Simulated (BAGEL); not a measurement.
**C2H4F2Si (SMILES FC(F)=C[SiH3]): HF/cc-pVDZ (density fitting with qzvpp-jkfit)**

Aim: the energy change on altering one bond length of C2H4F2Si at HF/cc-pVDZ (density fitting with qzvpp-jkfit), from 2 runs. 

The calculation is run with BAGEL 1.2.2.

3 further runs of the same task are left out: 2 that didn't finish, 1 set aside as unsound or not needed.

**1. The system as given**

The species is C2H4F2Si (9 atoms), meant as a singlet with charge 0. As SMILES, `FC(F)=C[SiH3]`. Geometry: relaxed at GFN2-xTB.

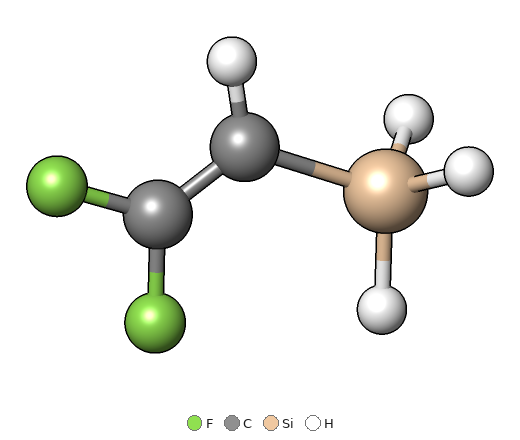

Viewed from a chosen angle; fluorine green, carbon grey, silicon light orange, hydrogen white.

**2. A single-point energy at HF/cc-pVDZ (density fitting with qzvpp-jkfit)**

input.json reads:

```json
{ "bagel" : [

{
  "title" : "molecule",
  "basis" : "cc-pvdz.json",
  "df_basis" : "qzvpp-jkfit",
  "angstrom" : true,
  "geometry" : [
    { "atom" : "F", "xyz" : [    2.738230,    0.193230,    0.205380 ] },
    { "atom" : "C", "xyz" : [    1.473310,   -0.212490,    0.079970 ] },
    { "atom" : "F", "xyz" : [    1.469660,   -1.536390,   -0.047280 ] },
    { "atom" : "C", "xyz" : [    0.414840,    0.563250,    0.082810 ] },
    { "atom" : "Si", "xyz" : [   -1.353520,   -0.060240,   -0.098070 ] },
    { "atom" : "H", "xyz" : [    0.603700,    1.618460,    0.197220 ] },
    { "atom" : "H", "xyz" : [   -1.353190,   -1.513090,   -0.225470 ] },
    { "atom" : "H", "xyz" : [   -1.911780,    0.578080,   -1.291650 ] },
    { "atom" : "H", "xyz" : [   -2.081250,    0.369200,    1.097090 ] }
  ]
},
{
  "title" : "hf"
},
{
  "title" : "print",
  "file" : "orbitals.molden",
  "orbitals" : true
}

]}
```

The basis set cc-pVDZ is read from a file made from the Basis Set Exchange's data (not shown).

Run with:

```sh
BAGEL_NUM_THREADS=1 BAGEL input.json > input.out
```

Standard output:

```text
* using 1 threads per process

  ===============================================================
  ===============================================================

  *** Geometry ***

  { "atom" : "F", "xyz" : [      5.174505,      0.365152,      0.388112 ] },
  { "atom" : "C", "xyz" : [      2.784152,     -0.401548,      0.151121 ] },
  { "atom" : "F", "xyz" : [      2.777255,     -2.903356,     -0.089346 ] },
  { "atom" : "C", "xyz" : [      0.783934,      1.064388,      0.156488 ] },
  { "atom" : "Si", "xyz" : [     -2.557782,     -0.113837,     -0.185325 ] },
  { "atom" : "H", "xyz" : [      1.140828,      3.058446,      0.372692 ] },
  { "atom" : "H", "xyz" : [     -2.557158,     -2.859326,     -0.426077 ] },
  { "atom" : "H", "xyz" : [     -3.612741,      1.092413,     -2.440865 ] },
  { "atom" : "H", "xyz" : [     -3.932992,      0.697687,      2.073200 ] },

  Number of auxiliary basis functions:      504

  Since a DF basis is specified, we compute 2- and 3-index integrals:
    o Being stored without compression. Storage requirement is 0.036 GB

  Number of basis functions:       94
  Number of electrons      :       48

    * METHOD: MOLECULE                             0.23

  *** RHF ***

  === Nuclear Repulsion ===
   218.1589200964

      * DIIS with orbital gradients will be used.

  === RHF iteration (cc-pvdz.json) ===
      0       -565.64427371          0.01459632           0.07
      1       -565.79269987          0.00933748           0.07
      2       -565.85075241          0.00142070           0.07
      3       -565.85323160          0.00039813           0.07
      4       -565.85341504          0.00014563           0.07
      5       -565.85345089          0.00004296           0.07
      6       -565.85345485          0.00002416           0.07
      7       -565.85345559          0.00000591           0.07
      8       -565.85345564          0.00000256           0.07
      9       -565.85345565          0.00000064           0.07
     10       -565.85345565          0.00000021           0.07
     11       -565.85345565          0.00000008           0.07
     12       -565.85345565          0.00000003           0.07
     13       -565.85345565          0.00000001           0.07
     14       -565.85345565          0.00000000           0.07
    * SCF iteration converged.

    * Permanent dipole moment:
           (    0.444134,    -0.317568,    -0.000641) a.u.

    * METHOD: HF                                   1.24

    * METHOD: PRINT                                0.01

  ===============================================================
```

Run time: 1.7 s. Hardware: 1 thread of Arm Neoverse V2, shared host; peak memory 0.14 GiB.

**3. The distorted shape, same level**

calc.json reads:

```json
{ "bagel": [

{
  "title": "molecule",
  "basis": "cc-pvdz.json",
  "df_basis": "qzvpp-jkfit",
  "angstrom": true,
  "geometry": [
    { "atom": "F", "xyz": [       2.587145,      -0.650920,       0.113854 ] },
    { "atom": "C", "xyz": [       1.322225,      -1.056640,      -0.011556 ] },
    { "atom": "F", "xyz": [       1.318575,      -2.380540,      -0.138806 ] },
    { "atom": "C", "xyz": [       0.263755,      -0.280900,      -0.008716 ] },
    { "atom": "Si", "xyz": [      -1.504605,      -0.904390,      -0.189596 ] },
    { "atom": "H", "xyz": [       0.603700,       1.618460,       0.197220 ] },
    { "atom": "H", "xyz": [      -1.504275,      -2.357240,      -0.316996 ] },
    { "atom": "H", "xyz": [      -2.062865,      -0.266070,      -1.383176 ] },
    { "atom": "H", "xyz": [      -2.232335,      -0.474950,       1.005564 ] }
  ]
},

{ "title": "hf" },

{ "title": "print", "file": "orbitals.molden", "orbitals": true }

]}
```

The basis set cc-pVDZ is read from a file made from the Basis Set Exchange's data (not shown).

Run with:

```sh
BAGEL_NUM_THREADS=1 BAGEL calc.json > calc.out
```

Standard output:

```text
* using 1 threads per process

  ===============================================================
  ===============================================================

  *** Geometry ***

  { "atom" : "F", "xyz" : [      4.888995,     -1.230061,      0.215153 ] },
  { "atom" : "C", "xyz" : [      2.498643,     -1.996760,     -0.021838 ] },
  { "atom" : "F", "xyz" : [      2.491746,     -4.498569,     -0.262305 ] },
  { "atom" : "C", "xyz" : [      0.498425,     -0.530824,     -0.016471 ] },
  { "atom" : "Si", "xyz" : [     -2.843291,     -1.709049,     -0.358285 ] },
  { "atom" : "H", "xyz" : [      1.140828,      3.058446,      0.372692 ] },
  { "atom" : "H", "xyz" : [     -2.842668,     -4.454538,     -0.599036 ] },
  { "atom" : "H", "xyz" : [     -3.898250,     -0.502799,     -2.613824 ] },
  { "atom" : "H", "xyz" : [     -4.218502,     -0.897525,      1.900241 ] },

  Number of auxiliary basis functions:      504

  Since a DF basis is specified, we compute 2- and 3-index integrals:
    o Being stored without compression. Storage requirement is 0.036 GB

  Number of basis functions:       94
  Number of electrons      :       48

    * METHOD: MOLECULE                             0.24

  *** RHF ***

  === Nuclear Repulsion ===
   215.1783463259

      * DIIS with orbital gradients will be used.

  === RHF iteration (cc-pvdz.json) ===
      0       -565.48129789          0.01405269           0.09
      1       -565.64244018          0.00858546           0.08
      2       -565.69976578          0.00146138           0.08
      3       -565.70275655          0.00041170           0.08
      4       -565.70291145          0.00010685           0.08
      5       -565.70293430          0.00003441           0.08
      6       -565.70293676          0.00001591           0.08
      7       -565.70293709          0.00000513           0.08
      8       -565.70293713          0.00000227           0.08
      9       -565.70293714          0.00000091           0.08
     10       -565.70293714          0.00000029           0.08
     11       -565.70293714          0.00000011           0.08
     12       -565.70293714          0.00000005           0.08
     13       -565.70293714          0.00000002           0.08
     14       -565.70293714          0.00000001           0.08
    * SCF iteration converged.

    * Permanent dipole moment:
           (    0.504672,    -0.091095,     0.025246) a.u.

    * METHOD: HF                                   1.41

    * METHOD: PRINT                                0.01

  ===============================================================
```

Run time: 1.8 s. Hardware: 1 thread of Arm Neoverse V2, shared host; peak memory 0.14 GiB.

**4. What came out**

At HF/cc-pVDZ (density fitting with qzvpp-jkfit):

| quantity | value |
| --- | --- |
| first shape: total energy | -565.85346 Eh |
| first shape: dipole moment | 1.39 D |
| first shape: HOMO energy | -10.63 eV |
| first shape: LUMO energy | 4.11 eV |
| first shape: HOMO–LUMO gap | 14.74 eV |
| distorted shape: total energy | -565.70294 Eh |
| distorted shape: dipole moment | 1.31 D |
| distorted shape: HOMO energy | -10.90 eV |
| distorted shape: LUMO energy | 0.97 eV |
| distorted shape: HOMO–LUMO gap | 11.87 eV |
| energy change with the C4–H6 bond stretched from 1.078 to 1.941 Å | 4.096 eV |

What this shows: With the C4–H6 bond stretched from 1.078 to 1.941 Å the energy rises by 4.10 eV (395 kJ/mol). The first shape isn't relaxed at this level, so the change isn't measured from a minimum. A restricted reference can't describe the breaking bond well at this length.
